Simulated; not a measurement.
# Layer-resolved density of states of six layers of 1T-PbCl₂

The density of states of six layers of 1T-PbCl₂, projected onto the atoms of each layer (PBE-D3(BJ), 18 × 18 k-points in the plane). Symbols along the top name the layers, the dashed line is the valence edge. The brightest or darkest 1 % of values share one colour.

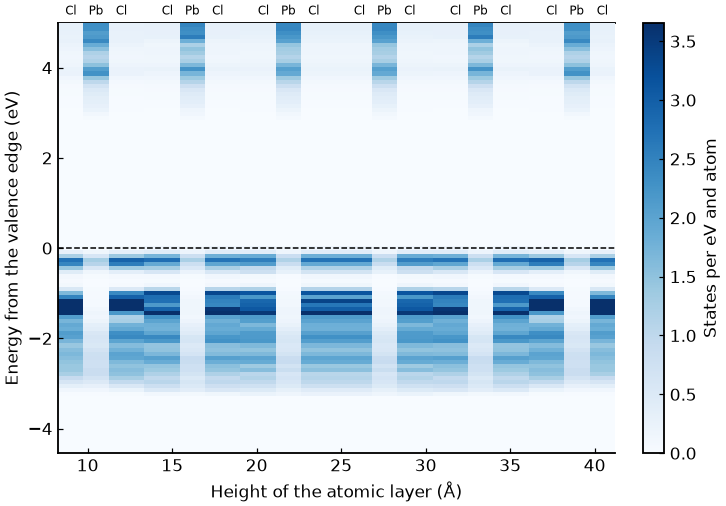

On this mesh of k-points the gap is 2.77 eV, and no layer has states in it. In the top 1 eV of the valence band eight of the Cl layers have the most states per atom (1.13 per eV), in the lowest 1 eV of the conduction band the Pb layers at 16.2, 21.9, 27.6 and 33.3 Å (0.40). Only some of the empty bands were computed, so the map stops below the last of them and may lack states near its top. Spin–orbit coupling is left out. Whether such a sheet can be made isn't tested here.

Run time: 4.2 min on 4 threads of Arm Neoverse V1, shared host (SCF, bands and DOS, PBE-D3(BJ), PbCl2, 18 atoms, k-mesh 18×18×1, cutoff 420 eV).
